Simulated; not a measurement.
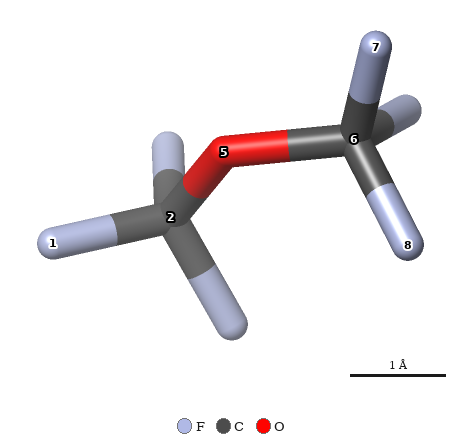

**Figure 1.** The starting structure (stick view, seen at a tilt; atoms are numbered from 1 in the order of the input).

## Geometry relaxation, with input and output: C₂F₆O (charge +1)

C₂F₆O, charge +1, multiplicity 2, computed with wB97X-V/def2-SVP, UKS.

The geometry comes from this level: PBE0-D4/def2-TZVP. Figures and captions count atoms from 1; the log counts them from 0 in places.

Output:
```
The last accepted step is kept in runs//last_step.txt (removed where the run ends without a failure and the disk answers)
Functional definition: wB97X-V
  name "wB97X-V"
  parameter omega = 0.3/bohr
  parameter cx = 0.167
  parameter cx1 = 0.603
  parameter cx2 = 1.194
  parameter css0 = 0.556
  parameter css1 = -0.257
  parameter cos0 = 1.219
  parameter cos1 = -1.850
  parameter b = 6.0
  parameter c = 0.01
  exchange = spin_sum(e_x_unif_sr(omega)*poly(b97_u_x, 1 - cx, cx1, cx2)) + cx*exact_x_sr(omega) + exact_x_lr(omega)
  correlation = spin_sum(e_c_pw_same_spin*poly(b97_u_same, css0, css1))
      + integral(e_c_pw_opposite_spin*poly(b97_u_opposite, cos0, cos1)) + vv10(b, c)
1326 factors; integrals over basis functions are off by at most 2.9e-4 eV
302 factors; integrals over basis functions are off by at most 3.5e-7 eV
mean field evaluation 1: about -20377.6360 eV, gradient 5.2e1 eV
mean field evaluation 2: about -20375.0729 eV, gradient 6.3e1 eV
mean field evaluation 4: about -20386.3545 eV, gradient 1.6e0 eV
mean field evaluation 8: about -20386.4308 eV, gradient 3.3e-1 eV
mean field evaluation 16: about -20386.4339 eV, gradient 4.7e-3 eV
mean field evaluation 32: about -20386.4339 eV, gradient 1.4e-5 eV
mean field -20386.43389325 eV, -749.1876271558 hartree, gradient 1.4e-5 eV, S^2 0.754228; 6 other end points of the search recorded, 0 dependent functions left out
the calculation of the forces begins
reference -20386.43389253 eV, -749.1876271292 hartree; 37, 36 occupied and 89, 90 virtual orbitals, 1326 factors
relax step   1: F+E_penalty+E_count = -20386.43389325 eV  Δ(F+E_penalty+E_count) = +0.000e0 eV  max|allowed force component| = 6.052e0 eV/Å  Δτ_max = 0.0000 Å  (115 SCF iters, accepted)
these checks for a lower state are left out or cut short: starts, cluster_reference, orbital_swaps, neighbouring_geometries, increment
1326 factors; integrals over basis functions are off by at most 3.2e-4 eV
302 factors; integrals over basis functions are off by at most 3.6e-7 eV
mean field -20387.05058826 eV, -749.2102902795 hartree, gradient 1.7e-5 eV, S^2 0.753626; 0 other end points of the search recorded, 0 dependent functions left out
the calculation of the forces begins
reference -20387.05058753 eV, -749.2102902526 hartree; 37, 36 occupied and 89, 90 virtual orbitals, 1326 factors
relax step   2: F+E_penalty+E_count = -20387.05058826 eV  Δ(F+E_penalty+E_count) = -6.167e-1 eV  max|allowed force component| = 3.890e0 eV/Å  Δτ_max = 0.0527 Å  (54 SCF iters, accepted)
these checks for a lower state are left out or cut short: starts, cluster_reference, orbital_swaps, neighbouring_geometries, increment
1326 factors; integrals over basis functions are off by at most 4.2e-4 eV
302 factors; integrals over basis functions are off by at most 3.7e-7 eV
mean field evaluation 64: about -20387.5518 eV, gradient 1.8e-5 eV
mean field -20387.55181036 eV, -749.2287098518 hartree, gradient 1.8e-5 eV, S^2 0.753557; 0 other end points of the search recorded, 0 dependent functions left out
the calculation of the forces begins
reference -20387.55180961 eV, -749.2287098243 hartree; 37, 36 occupied and 89, 90 virtual orbitals, 1326 factors
relax step   3: F+E_penalty+E_count = -20387.55181036 eV  Δ(F+E_penalty+E_count) = -5.012e-1 eV  max|allowed force component| = 6.101e-1 eV/Å  Δτ_max = 0.1399 Å  (49 SCF iters, accepted)
these checks for a lower state are left out or cut short: starts, cluster_reference, orbital_swaps, neighbouring_geometries, increment
1326 factors; integrals over basis functions are off by at most 3.8e-4 eV
302 factors; integrals over basis functions are off by at most 3.7e-7 eV
mean field -20387.56636795 eV, -749.2292448334 hartree, gradient 1.0e-5 eV, S^2 0.753699; 0 other end points of the search recorded, 0 dependent functions left out
the calculation of the forces begins
reference -20387.56636720 eV, -749.2292448059 hartree; 37, 36 occupied and 89, 90 virtual orbitals, 1326 factors
relax step   4: F+E_penalty+E_count = -20387.56636795 eV  Δ(F+E_penalty+E_count) = -1.456e-2 eV  max|allowed force component| = 3.789e-1 eV/Å  Δτ_max = 0.0244 Å  (45 SCF iters, accepted)
these checks for a lower state are left out or cut short: starts, cluster_reference, orbital_swaps, neighbouring_geometries, increment
1326 factors; integrals over basis functions are off by at most 4.0e-4 eV
302 factors; integrals over basis functions are off by at most 3.7e-7 eV
mean field -20387.57111347 eV, -749.2294192280 hartree, gradient 2.3e-5 eV, S^2 0.753662; 0 other end points of the search recorded, 0 dependent functions left out
the calculation of the forces begins
reference -20387.57111272 eV, -749.2294192004 hartree; 37, 36 occupied and 89, 90 virtual orbitals, 1326 factors
relax step   5: F+E_penalty+E_count = -20387.57111347 eV  Δ(F+E_penalty+E_count) = -4.746e-3 eV  max|allowed force component| = 1.656e-1 eV/Å  Δτ_max = 0.0572 Å  (43 SCF iters, accepted)
these checks for a lower state are left out or cut short: starts, cluster_reference, orbital_swaps, neighbouring_geometries, increment
1326 factors; integrals over basis functions are off by at most 3.9e-4 eV
302 factors; integrals over basis functions are off by at most 3.7e-7 eV
mean field -20387.57670316 eV, -749.2296246455 hartree, gradient 1.6e-5 eV, S^2 0.753650; 0 other end points of the search recorded, 0 dependent functions left out
the calculation of the forces begins
reference -20387.57670242 eV, -749.2296246180 hartree; 37, 36 occupied and 89, 90 virtual orbitals, 1326 factors
relax step   6: F+E_penalty+E_count = -20387.57670316 eV  Δ(F+E_penalty+E_count) = -5.590e-3 eV  max|allowed force component| = 5.730e-2 eV/Å  Δτ_max = 0.0560 Å  (42 SCF iters, accepted)
these checks for a lower state are left out or cut short: starts, cluster_reference, orbital_swaps, neighbouring_geometries, increment
1326 factors; integrals over basis functions are off by at most 3.9e-4 eV
302 factors; integrals over basis functions are off by at most 3.7e-7 eV
mean field -20387.57727636 eV, -749.2296457099 hartree, gradient 1.8e-5 eV, S^2 0.753670; 0 other end points of the search recorded, 0 dependent functions left out
the calculation of the forces begins
reference -20387.57727561 eV, -749.2296456824 hartree; 37, 36 occupied and 89, 90 virtual orbitals, 1326 factors
relax step   7: F+E_penalty+E_count = -20387.57727636 eV  Δ(F+E_penalty+E_count) = -5.732e-4 eV  max|allowed force component| = 2.492e-2 eV/Å  Δτ_max = 0.0125 Å  (44 SCF iters, accepted)
these checks for a lower state are left out or cut short: starts, cluster_reference, orbital_swaps, neighbouring_geometries, increment
1327 factors; integrals over basis functions are off by at most 3.9e-4 eV
302 factors; integrals over basis functions are off by at most 3.7e-7 eV
mean field evaluation 96: about -20387.5773 eV, gradient 1.1e-1 eV
mean field -20387.57739091 eV, -749.2296499197 hartree, gradient 1.5e-5 eV, S^2 0.753668; 0 other end points of the search recorded, 0 dependent functions left out
the calculation of the forces begins
reference -20387.57739016 eV, -749.2296498922 hartree; 37, 36 occupied and 89, 90 virtual orbitals, 1327 factors
relax step   8: F+E_penalty+E_count = -20387.57739091 eV  Δ(F+E_penalty+E_count) = -1.146e-4 eV  max|allowed force component| = 3.420e-3 eV/Å  Δτ_max = 0.0075 Å  (44 SCF iters, accepted)
1327 factors; integrals over basis functions are off by at most 3.9e-4 eV
302 factors; integrals over basis functions are off by at most 3.7e-7 eV
mean field evaluation 128: about -20387.4828 eV, gradient 2.3e0 eV
```

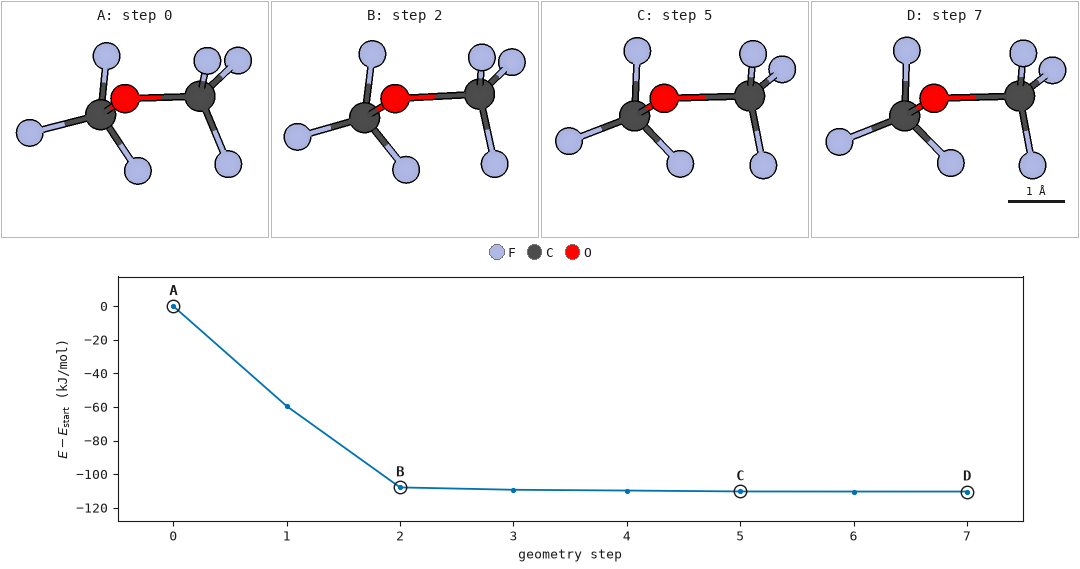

**Figure 2.** Frames of the relaxation (ball-and-stick view, seen at a tilt) above the curves, on which the letters mark them (the first geometry is step 0 here and step 1 in the log).

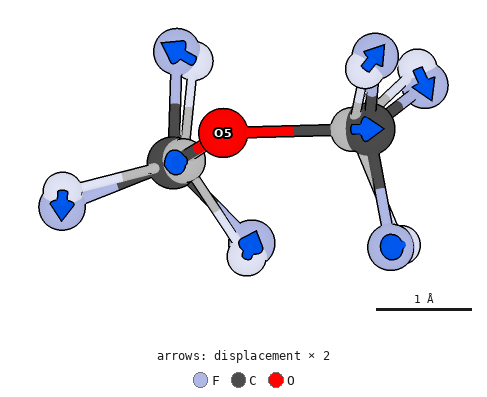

**Figure 3.** Start (faint) and end (solid) with the displacements as blue arrows, magnified 2 times (ball-and-stick view, seen at a tilt). The two geometries are laid on each other by the best rigid fit. The energy falls by 110.3 kJ/mol in 7 geometry steps. Largest force component: 6.1 eV/Å at the start, 0.0034 eV/Å at the end. The largest moves after the best rigid fit, 0.23 Å, are those of F4 and F8. Largest moves by element: F 0.23 Å, C 0.19 Å, O 0.03 Å. Among the contacts that change: C2–O5 1.371 → 1.570 Å, C6–F7 1.316 → 1.275 Å, C2–F3 1.325 → 1.287 Å, C2–F4 1.324 → 1.288 Å. Among the angles that change: F4–C2–O5 111.4° → 101.0°, F3–C2–F4 108.3° → 114.5°, F1–C2–F4 108.9° → 115.0°. (Atoms are counted from 1 in the order of the input.)

```
mean field -20387.57739091 eV, -749.2296499197 hartree, gradient 1.5e-5 eV, S^2 0.753668; 3 other end points of the search recorded, 0 dependent functions left out
the calculation of the forces begins
reference -20387.57739016 eV, -749.2296498922 hartree; 37, 36 occupied and 89, 90 virtual orbitals, 1327 factors
Total energy: -20387.57739016 eV, -749.2296498922 hartree
Atom 0 at     2.090967    -0.282463    -1.143327 Å, force     0.001674     0.002531    -0.001023 eV/Å
Atom 1 at     0.851571    -0.511639    -0.948464 Å, force    -0.002136     0.002045     0.003420 eV/Å
Atom 2 at     0.064441     0.137282    -1.733014 Å, force     0.001438    -0.003183    -0.002416 eV/Å
Atom 3 at     0.545854    -1.752888    -0.793312 Å, force    -0.001449    -0.001175    -0.000651 eV/Å
Atom 4 at     0.591532     0.043093     0.497475 Å, force     0.001188     0.000077     0.001001 eV/Å
Atom 5 at    -0.832130     0.513055     0.964811 Å, force     0.003183    -0.001960    -0.002545 eV/Å
Atom 6 at    -0.796052     0.376670     2.232365 Å, force    -0.000510    -0.002441     0.002001 eV/Å
Atom 7 at    -0.836592     1.731744     0.548865 Å, force    -0.000988     0.000999    -0.001390 eV/Å
Atom 8 at    -1.679581    -0.254844     0.374601 Å, force    -0.002400     0.003108     0.001604 eV/Å
Dipole moment:     0.072647     0.005289     0.061093 e Å
```

Trajectory as extended XYZ (Å, eV, eV/Å), 8 frames, from step=1 to step=8:
```
9
Properties=species:S:1:pos:R:3:forces:R:3 step=1 energy=-20386.43389
F     2.0767   -0.3845   -0.9998   -0.8640   0.3048   0.7037
C     0.7778   -0.4295   -0.7911    2.2218  -2.0191  -6.0516
F     0.1599    0.3033   -1.7063    0.0468   0.0234   1.4169
F     0.3674   -1.6823   -0.9150   -0.1328   0.8335   1.3001
O     0.5706    0.0416    0.4799    1.1715   0.0857   0.9856
C    -0.6829    0.4364    0.8708   -5.7426   1.7622   3.0906
F    -0.6661    0.4871    2.1861    0.5722  -0.3260  -0.9494
F    -0.9801    1.6378    0.3998    1.3256  -0.7468  -0.2970
F    -1.6232   -0.4098    0.4755    1.4014   0.0822  -0.1988
9
Properties=species:S:1:pos:R:3:forces:R:3 step=2 energy=-20387.05059
F     2.0865   -0.3651   -1.0110   -0.7827   0.1104   0.3051
C     0.7977   -0.4440   -0.8377    1.2031  -1.2928  -3.8905
F     0.1397    0.2966   -1.6995    0.2544  -0.1557   0.7775
F     0.3774   -1.6897   -0.8733    0.1086   0.7359   0.7061
O     0.5577    0.0406    0.4690    1.2005   0.0877   1.0097
C    -0.7266    0.4492    0.8974   -3.7291   1.1085   1.7661
F    -0.6739    0.4679    2.1991    0.1778  -0.1544  -0.8139
F    -0.9380    1.6489    0.4019    0.7743  -0.6718   0.0364
F    -1.6205   -0.4044    0.4541    0.7930   0.2321   0.1035
9
Properties=species:S:1:pos:R:3:forces:R:3 step=3 energy=-20387.55181
F     2.1128   -0.3630   -1.0929    0.6082   0.1342  -0.0193
C     0.8603   -0.4806   -0.9572   -0.3323  -0.2045   0.0082
F     0.1727    0.2452   -1.7598   -0.2230   0.1600  -0.1198
F     0.4492   -1.6959   -0.8471   -0.1236  -0.2661  -0.0406
O     0.5707    0.0416    0.4800    0.2659   0.0193   0.2237
C    -0.8366    0.4823    0.9772   -0.0651   0.1758  -0.3423
F    -0.7497    0.4621    2.2392    0.0946  -0.0831   0.6101
F    -0.9008    1.6630    0.4674   -0.0832   0.2510  -0.1333
F    -1.6785   -0.3548    0.4932   -0.1414  -0.1866  -0.1868
9
Properties=species:S:1:pos:R:3:forces:R:3 step=4 energy=-20387.56637
F     2.1252   -0.3555   -1.1092   -0.3745   0.0031   0.0652
C     0.8599   -0.4927   -0.9607    0.1833  -0.1197  -0.0665
F     0.1514    0.2348   -1.7538    0.0654  -0.1087   0.1620
F     0.4604   -1.7161   -0.8506    0.0529   0.2063  -0.0393
O     0.5884    0.0429    0.4949   -0.0323  -0.0024  -0.0272
C    -0.8411    0.4940    0.9765   -0.0447   0.1298   0.1830
F    -0.7630    0.4546    2.2548    0.0014  -0.0302  -0.3789
F    -0.9041    1.6838    0.4775   -0.0122  -0.2032   0.0735
F    -1.6771   -0.3459    0.4705    0.1608   0.1251   0.0282
9
Properties=species:S:1:pos:R:3:forces:R:3 step=5 energy=-20387.57111
F     2.1058   -0.3191   -1.1000    0.0841  -0.0481  -0.1616
C     0.8540   -0.5061   -0.9557   -0.0714   0.0775   0.1656
F     0.1131    0.1940   -1.7420    0.0348  -0.0382   0.0045
F     0.4914   -1.7352   -0.8354    0.0390   0.0131  -0.0249
O     0.5892    0.0429    0.4955   -0.0853  -0.0062  -0.0717
C    -0.8383    0.5073    0.9688    0.1573  -0.0712  -0.0934
F    -0.7541    0.4175    2.2368   -0.1487   0.0433   0.1073
F    -0.8855    1.7065    0.5040   -0.0168  -0.0115   0.0436
F    -1.6754   -0.3077    0.4280    0.0070   0.0412   0.0307
9
Properties=species:S:1:pos:R:3:forces:R:3 step=6 energy=-20387.57670
F     2.0957   -0.2947   -1.1358    0.0375   0.0231   0.0065
C     0.8535   -0.5114   -0.9492   -0.0504  -0.0120  -0.0487
F     0.0774    0.1517   -1.7334   -0.0024  -0.0027  -0.0108
F     0.5353   -1.7511   -0.8081   -0.0117   0.0171   0.0330
O     0.5889    0.0429    0.4952    0.0490   0.0036   0.0412
C    -0.8325    0.5129    0.9669   -0.0573   0.0041  -0.0418
F    -0.7889    0.3898    2.2349    0.0146  -0.0193   0.0374
F    -0.8527    1.7280    0.5412    0.0319  -0.0156  -0.0160
F    -1.6766   -0.2681    0.3884   -0.0112   0.0017  -0.0007
9
Properties=species:S:1:pos:R:3:forces:R:3 step=7 energy=-20387.57728
F     2.0930   -0.2875   -1.1427   -0.0245   0.0075   0.0078
C     0.8520   -0.5112   -0.9488    0.0079   0.0143  -0.0064
F     0.0679    0.1438   -1.7318    0.0125  -0.0137   0.0001
F     0.5413   -1.7514   -0.7973   -0.0078  -0.0010   0.0027
O     0.5921    0.0431    0.4980    0.0092   0.0007   0.0078
C    -0.8324    0.5126    0.9653   -0.0037  -0.0140   0.0099
F    -0.7955    0.3819    2.2338    0.0042  -0.0089  -0.0249
F    -0.8411    1.7296    0.5452    0.0012   0.0005  -0.0082
F    -1.6773   -0.2609    0.3782    0.0010   0.0146   0.0113
9
Properties=species:S:1:pos:R:3:forces:R:3 step=8 energy=-20387.57739
F     2.0910   -0.2825   -1.1433    0.0017   0.0025  -0.0010
C     0.8516   -0.5116   -0.9485   -0.0021   0.0020   0.0034
F     0.0644    0.1373   -1.7330    0.0014  -0.0032  -0.0024
F     0.5459   -1.7529   -0.7933   -0.0014  -0.0012  -0.0007
O     0.5915    0.0431    0.4975    0.0012   0.0001   0.0010
C    -0.8321    0.5131    0.9648    0.0032  -0.0020  -0.0025
F    -0.7961    0.3767    2.2324   -0.0005  -0.0024   0.0020
F    -0.8366    1.7317    0.5489   -0.0010   0.0010  -0.0014
F    -1.6796   -0.2548    0.3746   -0.0024   0.0031   0.0016
```

This output came from the following input.

Input:
```yaml
crystal:
  periodic: [false, false, false]
  atoms:
    - {symbol: F, position_ang: [2.076690, -0.384510, -0.999750]}
    - {symbol: C, position_ang: [0.777760, -0.429490, -0.791080]}
    - {symbol: F, position_ang: [0.159870, 0.303300, -1.706270]}
    - {symbol: F, position_ang: [0.367380, -1.682330, -0.915040]}
    - {symbol: O, position_ang: [0.570650, 0.041580, 0.479900]}
    - {symbol: C, position_ang: [-0.682950, 0.436400, 0.870810]}
    - {symbol: F, position_ang: [-0.666110, 0.487120, 2.186080]}
    - {symbol: F, position_ang: [-0.980110, 1.637760, 0.399820]}
    - {symbol: F, position_ang: [-1.623170, -0.409820, 0.475530]}
basis:
  gaussian:
    orbitals: def2-SVP
total_charge: 1
magnetization:
  spin_polarized: true
  initial_magnetization: 1
hamiltonian:
  xc: {name: wB97X-V}
relax: {}
```

Launched with:
```bash
dft run run.yaml --threads 8 --pin off --max-ram 17400MiB --events-out events.jsonl --progress --plain --runs-dir runs
```

Summary:

- outcome: converged
- total energy: −749.229650 hartree
- basis functions: 126
- largest force: 0.005 eV/Å
- ⟨S²⟩: 0.754
- SCF solution under orbital rotations: stable
- hardware: 8 threads of Arm Neoverse V2, 24 GiB of memory available, shared host
- wall time: 50 s (CPU time 6.2 min)
- peak memory: 0.72 GiB
